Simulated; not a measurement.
# GaN: geometry relaxation (part 1 of 2)

GaN (slab, 4 atoms in the cell), computed with DFT PBE+D3(BJ), scalar-relativistic, plane waves, PAW, PAW set soft_1, no spin polarisation.

The input holds or restrains some coordinates. Forces given for the steps count only the free coordinates. Figures and captions count atoms from 1; the log counts them from 0 in places.

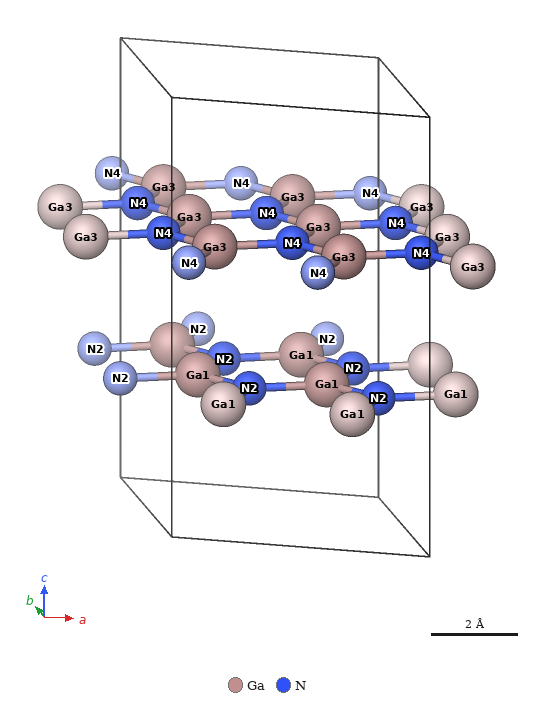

The structure as given in the input (ball-and-stick view of the 2 × 2 repeat of the cell, with the vacuum cut short, seen slightly off an axis; neighbours outside the cell are drawn fainter; atoms are numbered from 1 in the order of the input). An atom can appear more than once, as a periodic image. Near neighbours in the periodic cell (some may lie outside the picture): Ga has 3 N at 1.85 Å; N has 3 Ga at 1.85 Å.

Key numbers

- outcome: converged under the restraints of the input
- electrons treated: 36
- free energy: −8334.9417 eV
- work function, top face: 4.37 eV
- work function, bottom face: 4.37 eV
- Fermi energy: −0.059 eV
- gap on the k-point mesh: 1.71 eV
- final volume: 155.83 Å³
- work function (upper face): 4.37 eV
- largest force (length of the vector) at the end, held atoms and coordinates included: 0.095 eV/Å
- hardware: 1 thread of Arm Neoverse N1, 98 GiB of memory available, shared host
- wall time: 1.9 min
- peak memory: 0.41 GiB

The input
```yaml
crystal:
  lattice:
    - [3.2065728721, 0.0, 0.0]
    - [-1.603286436, 2.7769735663, 0.0]
    - [0.0, 0.0, 17.5]
  atoms:
    - { symbol: Ga, position: [0.3333333333, 0.6666666667, 0.2571428571] }
    - { symbol: "N", position: [0.6666666667, 0.3333333333, 0.2564035334] }
    - { symbol: Ga, position: [0.3333333333, 1.0, 0.4604996031] }
    - { symbol: "N", position: [0.0, 1.3333333333, 0.4612407919] }
basis:
  ecutwfc: 420
kpoints:
  mp_grid: { grid: [9, 9, 1] }
hamiltonian:
  xc: pbe
  pseudopotentials: { kind: paw, paw: { folder: soft_1 } }
  dispersion: d3bj
scf:
  occupations: { method: gaussian, width: 0.05 }
output:
  forces: true
  eigenvalues: true
relax:
  adjacent_minimum: "off"
  f_tol: 0.003
  max_steps: 20
  constraints: [{ site: 0 }, { sites: [1, 2, 3], fix: xy }]
efield:
  axis: 3
  dipole_correction: true
  ramp_width: 0.04
```

Command:
```bash
dft run input.yaml --threads 1 --pin off --max-ram 3072MiB --backend cpu --events-out ev --progress --plain --runs-dir out
```

Output
```
Engine: dft, aarch64-unknown-linux-gnu
Pseudopotentials: kind: paw
Pseudopotential: Ga, paw, valence charge 13, recommended cutoff 420 eV (normal), [file]
Pseudopotential: N, paw, valence charge 5, recommended cutoff 420 eV (normal), [file]
Functional definition: PBE
  parameter kappa = 0.804
  parameter beta = 0.06672455060314922
  exchange = pbe_x(kappa = kappa, mu = beta*pi^2/3)
  correlation = pbe_c(beta = beta)
Crystal: 4 atoms, lattice volume = 155.830 Å³
Basis set: ecut = 420 eV, 3119 PW (Γ), exchange–correlation on 48×48×240 points (8 copies of the dense FFT grid, shifted against one another)
Bands: 22, of which v1, the nominal top of the filled ones, is band 18 counted from 1 (17 counted from 0)
Symmetry: 1 space group operations
k-points: 41 of 81 (time reversal used)
Non-local potential: Ga, projectors of the file, l = 0: 2, l = 1: 2, l = 2: 3, l = 3: 1
Non-local potential: N, projectors of the file, l = 0: 2, l = 1: 2, l = 2: 1
PAW form: soft (Blöchl's): semilocal exchange-correlation on the pseudo side does not see the compensation charge
PAW one-centre angular grid: Ga, 590 points (default); XC on 64 Gauss nodes
PAW one-centre angular grid: N, 110 points (default); XC on 64 Gauss nodes
Initial density: superposition of atomic densities (neutral atoms: chi_scale 0, normalization atom)
Initial wavefunctions: pseudopotential atomic-orbital guess
Functional: x = pbe(κ = 0.804, μ = 0.2195149727645171), c = pbe(β = 0.06672455060314922)
SCF iter   1: F=—  HF=-8340.301708 eV  |F-HF|=—  |Δ(HF+E_count)|=         —  Δρ=9.93e-2  dr2=1.96e1  ethr=3.10e-3  p=-0.000 e·Å  D=-2.62e-6 V/Å  ΔV_dip=0.00 eV  dr2_dipole=1.67e-9  V_vac-E_F(+/−)=8.57/8.57 eV  ⟨swp⟩=6.7  Hψ=4622  notcnv=0
efield: sawtooth ramp at fractional position 0.8388 (placed from the atoms, in the widest stretch of the axis that holds none; the zero of the levels goes with the place), width 0.0400; the density the first Hamiltonian is built on has a dipole p = -0.000 e·Å; the dipole correction subtracts the counter field D = -2.62e-6 V/Å, which shifts the + side's vacuum level by +0.00 eV against the − side's; the planar-averaged density in the ramp window peaks in size at 8.4e-6 e/Å³
preconditioner: auto → none  [insulator: Δε(μ)=3.747 eV  Ē_g=15.166 eV  σ=0.050 eV  W_gap=1.00  n_scr=10 (ndim 8)  ℏωp=17.8 eV  f_vac=0.564  D(μ)=0.00/eV (n_scr^D=0)  ε∞_Penn≈2.4]
SCF iter   2: F=—  HF=-8336.861435 eV  |F-HF|=—  |Δ(HF+E_count)|=    3.44e0  Δρ=7.46e-2  dr2=7.48e0  ethr=3.10e-3  p=-0.000 e·Å  D=-3.38e-5 V/Å  ΔV_dip=0.00 eV  dr2_dipole=7.22e-9  V_vac-E_F(+/−)=3.46/3.46 eV  ⟨swp⟩=3.9  Hψ=2690  notcnv=0
SCF iter   3: F=—  HF=-8334.957228 eV  |F-HF|=—  |Δ(HF+E_count)|=    1.90e0  Δρ=1.57e-2  dr2=2.11e-1  ethr=3.10e-3  p=0.000 e·Å  D=1.82e-6 V/Å  ΔV_dip=-0.00 eV  dr2_dipole=8.41e-10  V_vac-E_F(+/−)=5.04/5.04 eV  ⟨swp⟩=2.9  Hψ=2247  notcnv=0
SCF iter   4: F=—  HF=-8334.975158 eV  |F-HF|=—  |Δ(HF+E_count)|=   1.79e-2  Δρ=5.86e-3  dr2=7.94e-2  ethr=5.87e-4  p=-0.000 e·Å  D=-9.46e-5 V/Å  ΔV_dip=0.00 eV  dr2_dipole=3.63e-8  V_vac-E_F(+/−)=3.91/3.91 eV  ⟨swp⟩=4.2  Hψ=2081  notcnv=0  defer=1
SCF iter   5: F=—  HF=-8334.942119 eV  |F-HF|=—  |Δ(HF+E_count)|=   3.30e-2  Δρ=2.04e-3  dr2=7.30e-3  ethr=2.21e-4  p=0.000 e·Å  D=1.05e-6 V/Å  ΔV_dip=-0.00 eV  dr2_dipole=1.42e-9  V_vac-E_F(+/−)=4.22/4.22 eV  ⟨swp⟩=3.5  Hψ=2041  notcnv=0  defer=1
SCF iter   6: F=—  HF=-8334.940143 eV  |F-HF|=—  |Δ(HF+E_count)|=   1.98e-3  Δρ=9.33e-4  dr2=1.30e-3  ethr=2.03e-5  p=-0.000 e·Å  D=-2.12e-5 V/Å  ΔV_dip=0.00 eV  dr2_dipole=3.35e-10  V_vac-E_F(+/−)=4.28/4.28 eV  ⟨swp⟩=2.1  Hψ=1079  notcnv=0
SCF iter   7: F=—  HF=-8334.940022 eV  |F-HF|=—  |Δ(HF+E_count)|=   1.21e-4  Δρ=5.17e-4  dr2=9.28e-4  ethr=3.60e-6  p=0.000 e·Å  D=3.51e-5 V/Å  ΔV_dip=-0.00 eV  dr2_dipole=1.48e-8  V_vac-E_F(+/−)=4.42/4.42 eV  ⟨swp⟩=3.4  Hψ=1696  notcnv=0
SCF iter   8: F=—  HF=-8334.939726 eV  |F-HF|=—  |Δ(HF+E_count)|=   2.96e-4  Δρ=4.58e-5  dr2=2.90e-6  ethr=2.58e-6  p=-0.000 e·Å  D=-2.52e-5 V/Å  ΔV_dip=0.00 eV  dr2_dipole=1.04e-9  V_vac-E_F(+/−)=4.36/4.36 eV  ⟨swp⟩=3.0  Hψ=1627  notcnv=0
SCF iter   9: F=—  HF=-8334.939695 eV  |F-HF|=—  |Δ(HF+E_count)|=   3.11e-5  Δρ=1.74e-5  dr2=8.33e-7  ethr=8.04e-9  p=0.000 e·Å  D=2.74e-5 V/Å  ΔV_dip=-0.00 eV  dr2_dipole=1.12e-8  V_vac-E_F(+/−)=4.36/4.36 eV  ⟨swp⟩=2.6  Hψ=1564  notcnv=0
SCF iter  10: F=-8334.939695 eV  HF=-8334.939695 eV  |F-HF|=1.82e-7  |Δ(HF+E_count)|=   1.31e-7  Δρ=5.88e-6  dr2=1.50e-7  ethr=6.25e-10  p=-0.000 e·Å  D=-9.84e-5 V/Å  ΔV_dip=0.00 eV  dr2_dipole=5.02e-8  V_vac-E_F(+/−)=4.36/4.35 eV  ⟨swp⟩=5.1  Hψ=4669  notcnv=0
SCF 1 converged in 10 iterations: F = -8334.939695 eV  dr2 = 1.50e-7
  greatest PAW one-centre occupation: 0.996 electrons in one spin orbital (limit 2), on the Ga atom at site 0 (counted from 0), in its partial waves of l = 2
relax step   1: F+E_penalty+E_count = -8334.93969477 eV  Δ(F+E_penalty+E_count) = +0.000e0 eV  max|allowed force component| = 2.917e-2 eV/Å  Δτ_max = 0.0000 Å  (10 SCF iters, dr2 threshold 2.25e-7 eV, accepted)
Initial density: handed on by an earlier stage of this run
Initial wavefunctions: those handed on with the density
iter 1 solved again at ethr=6.10e-4 eV; its pass at ethr=3.10e-3 eV (dr2=2.20e-1 eV) is discarded
SCF iter   1: F=—  HF=-8334.990881 eV  |F-HF|=—  |Δ(HF+E_count)|=         —  Δρ=1.44e-2  dr2=2.23e-1  ethr=6.10e-4  p=-0.000 e·Å  D=-9.58e-5 V/Å  ΔV_dip=0.00 eV  dr2_dipole=5.75e-3  V_vac-E_F(+/−)=4.38/4.37 eV  ⟨swp⟩=1.0  Hψ=4600  notcnv=0
efield: sawtooth ramp at fractional position 0.8388 (handed on by an earlier solve), width 0.0400; the density the first Hamiltonian is built on has a dipole p = -0.000 e·Å; the dipole correction subtracts the counter field D = -9.58e-5 V/Å, which shifts the + side's vacuum level by +0.00 eV against the − side's; the planar-averaged density in the ramp window peaks in size at 2.9e-6 e/Å³
preconditioner: auto → none  [insulator: Δε(μ)=1.706 eV  Ē_g=15.120 eV  σ=0.050 eV  W_gap=1.00  n_scr=10 (ndim 8)  ℏωp=17.8 eV  f_vac=0.604  D(μ)=0.00/eV (n_scr^D=0)  ε∞_Penn≈2.4]
SCF iter   2: F=—  HF=-8334.956408 eV  |F-HF|=—  |Δ(HF+E_count)|=   3.45e-2  Δρ=5.44e-3  dr2=7.31e-2  ethr=6.10e-4  p=0.050 e·Å  D=5.77e-2 V/Å  ΔV_dip=-1.01 eV  dr2_dipole=1.44e-2  V_vac-E_F(+/−)=3.48/4.49 eV  ⟨swp⟩=3.4  Hψ=2351  notcnv=0
SCF iter   3: F=—  HF=-8334.940183 eV  |F-HF|=—  |Δ(HF+E_count)|=   1.62e-2  Δρ=4.05e-3  dr2=1.03e-2  ethr=2.03e-4  p=-0.003 e·Å  D=-3.46e-3 V/Å  ΔV_dip=0.06 eV  dr2_dipole=6.12e-4  V_vac-E_F(+/−)=4.33/4.27 eV  ⟨swp⟩=3.4  Hψ=1939  notcnv=0
SCF iter   4: F=—  HF=-8334.941749 eV  |F-HF|=—  |Δ(HF+E_count)|=   1.57e-3  Δρ=1.60e-3  dr2=4.11e-3  ethr=2.85e-5  p=0.008 e·Å  D=9.67e-3 V/Å  ΔV_dip=-0.17 eV  dr2_dipole=7.17e-4  V_vac-E_F(+/−)=4.27/4.44 eV  ⟨swp⟩=2.4  Hψ=1776  notcnv=0
SCF iter   5: F=—  HF=-8334.941140 eV  |F-HF|=—  |Δ(HF+E_count)|=   6.09e-4  Δρ=5.26e-4  dr2=1.57e-4  ethr=1.14e-5  p=-0.002 e·Å  D=-1.83e-3 V/Å  ΔV_dip=0.03 eV  dr2_dipole=7.59e-7  V_vac-E_F(+/−)=4.36/4.33 eV  ⟨swp⟩=2.1  Hψ=1321  notcnv=0
SCF iter   6: F=—  HF=-8334.941282 eV  |F-HF|=—  |Δ(HF+E_count)|=   1.42e-4  Δρ=1.61e-4  dr2=2.70e-5  ethr=4.37e-7  p=-0.001 e·Å  D=-1.59e-3 V/Å  ΔV_dip=0.03 eV  dr2_dipole=2.49e-12  V_vac-E_F(+/−)=4.37/4.34 eV  ⟨swp⟩=2.0  Hψ=1528  notcnv=0
SCF iter   7: F=—  HF=-8334.941242 eV  |F-HF|=—  |Δ(HF+E_count)|=   4.02e-5  Δρ=4.65e-5  dr2=2.20e-6  ethr=7.50e-8  p=-0.001 e·Å  D=-1.41e-3 V/Å  ΔV_dip=0.02 eV  dr2_dipole=6.43e-8  V_vac-E_F(+/−)=4.36/4.34 eV  ⟨swp⟩=2.0  Hψ=1579  notcnv=0
SCF iter   8: F=—  HF=-8334.941242 eV  |F-HF|=—  |Δ(HF+E_count)|=   8.06e-8  Δρ=1.30e-5  dr2=1.99e-7  ethr=6.12e-9  p=-0.001 e·Å  D=-1.55e-3 V/Å  ΔV_dip=0.03 eV  dr2_dipole=4.10e-9  V_vac-E_F(+/−)=4.37/4.34 eV  ⟨swp⟩=2.0  Hψ=1240  notcnv=0
SCF iter   9: F=-8334.941242 eV  HF=-8334.941242 eV  |F-HF|=7.95e-10  |Δ(HF+E_count)|=   1.53e-8  Δρ=3.29e-6  dr2=1.12e-8  ethr=1.48e-10  p=-0.001 e·Å  D=-1.53e-3 V/Å  ΔV_dip=0.03 eV  dr2_dipole=5.18e-12  V_vac-E_F(+/−)=4.37/4.34 eV  ⟨swp⟩=6.5  Hψ=4244  notcnv=0
SCF 2 converged in 9 iterations: F = -8334.941242 eV  dr2 = 1.12e-8
relax step   2: F+E_penalty+E_count = -8334.94124189 eV  Δ(F+E_penalty+E_count) = -1.547e-3 eV  max|allowed force component| = 3.273e-2 eV/Å  Δτ_max = 0.1642 Å  (9 SCF iters, dr2 threshold 5.32e-8 eV, accepted)
SCF iter   1: F=—  HF=-8334.948002 eV  |F-HF|=—  |Δ(HF+E_count)|=         —  Δρ=4.82e-3  dr2=2.69e-2  ethr=6.89e-4  p=-0.001 e·Å  D=-1.53e-3 V/Å  ΔV_dip=0.03 eV  dr2_dipole=5.47e-4  V_vac-E_F(+/−)=4.37/4.34 eV  ⟨swp⟩=4.0  Hψ=2876  notcnv=0
efield: sawtooth ramp at fractional position 0.8388 (handed on by an earlier solve), width 0.0400; the density the first Hamiltonian is built on has a dipole p = -0.001 e·Å; the dipole correction subtracts the counter field D = -1.53e-3 V/Å, which shifts the + side's vacuum level by +0.03 eV against the − side's; the planar-averaged density in the ramp window peaks in size at 6.3e-7 e/Å³
preconditioner: auto → none  [insulator: Δε(μ)=1.724 eV  Ē_g=15.024 eV  σ=0.050 eV  W_gap=1.00  n_scr=10 (ndim 8)  ℏωp=17.8 eV  f_vac=0.596  D(μ)=0.00/eV (n_scr^D=0)  ε∞_Penn≈2.4]
SCF iter   2: F=—  HF=-8334.943929 eV  |F-HF|=—  |Δ(HF+E_count)|=   4.07e-3  Δρ=1.85e-3  dr2=1.01e-2  ethr=7.46e-5  p=-0.017 e·Å  D=-1.93e-2 V/Å  ΔV_dip=0.34 eV  dr2_dipole=1.64e-3  V_vac-E_F(+/−)=4.65/4.31 eV  ⟨swp⟩=2.5  Hψ=1987  notcnv=0
SCF iter   3: F=—  HF=-8334.941649 eV  |F-HF|=—  |Δ(HF+E_count)|=   2.28e-3  Δρ=1.45e-3  dr2=1.24e-3  ethr=2.79e-5  p=0.000 e·Å  D=3.14e-4 V/Å  ΔV_dip=-0.01 eV  dr2_dipole=5.51e-5  V_vac-E_F(+/−)=4.38/4.39 eV  ⟨swp⟩=2.8  Hψ=1326  notcnv=0
SCF iter   4: F=—  HF=-8334.941842 eV  |F-HF|=—  |Δ(HF+E_count)|=   1.94e-4  Δρ=5.41e-4  dr2=5.64e-4  ethr=3.45e-6  p=-0.003 e·Å  D=-4.03e-3 V/Å  ΔV_dip=0.07 eV  dr2_dipole=9.99e-5  V_vac-E_F(+/−)=4.40/4.32 eV  ⟨swp⟩=2.1  Hψ=1619  notcnv=0
SCF iter   5: F=—  HF=-8334.941739 eV  |F-HF|=—  |Δ(HF+E_count)|=   1.03e-4  Δρ=1.82e-4  dr2=1.76e-5  ethr=1.57e-6  p=0.000 e·Å  D=1.47e-4 V/Å  ΔV_dip=-0.00 eV  dr2_dipole=2.97e-8  V_vac-E_F(+/−)=4.36/4.37 eV  ⟨swp⟩=2.0  Hψ=1182  notcnv=0
SCF iter   6: F=—  HF=-8334.941730 eV  |F-HF|=—  |Δ(HF+E_count)|=   9.54e-6  Δρ=2.98e-5  dr2=8.74e-7  ethr=4.89e-8  p=-0.000 e·Å  D=-2.51e-5 V/Å  ΔV_dip=0.00 eV  dr2_dipole=9.25e-10  V_vac-E_F(+/−)=4.37/4.37 eV  ⟨swp⟩=3.0  Hψ=1754  notcnv=0
SCF iter   7: F=—  HF=-8334.941730 eV  |F-HF|=—  |Δ(HF+E_count)|=   3.54e-7  Δρ=1.15e-5  dr2=1.55e-7  ethr=2.43e-9  p=-0.000 e·Å  D=-8.82e-5 V/Å  ΔV_dip=0.00 eV  dr2_dipole=9.63e-9  V_vac-E_F(+/−)=4.37/4.37 eV  ⟨swp⟩=2.0  Hψ=1648  notcnv=0
SCF iter   8: F=-8334.941730 eV  HF=-8334.941730 eV  |F-HF|=2.02e-8  |Δ(HF+E_count)|=   2.08e-8  Δρ=4.11e-6  dr2=2.55e-8  ethr=1.86e-10  p=-0.000 e·Å  D=-2.15e-5 V/Å  ΔV_dip=0.00 eV  dr2_dipole=1.60e-9  V_vac-E_F(+/−)=4.37/4.37 eV  ⟨swp⟩=6.5  Hψ=4066  notcnv=0
SCF 3 converged in 8 iterations: F = -8334.941730 eV  dr2 = 2.55e-8
relax step   3: F+E_penalty+E_count = -8334.94173006 eV  Δ(F+E_penalty+E_count) = -4.882e-4 eV  max|allowed force component| = 2.359e-3 eV/Å  Δτ_max = 0.0548 Å  (8 SCF iters, dr2 threshold 6.69e-8 eV, accepted)
iter 1 solved again at ethr=6.93e-11 eV; its pass at ethr=3.10e-3 eV (dr2=2.50e-8 eV) is discarded
```
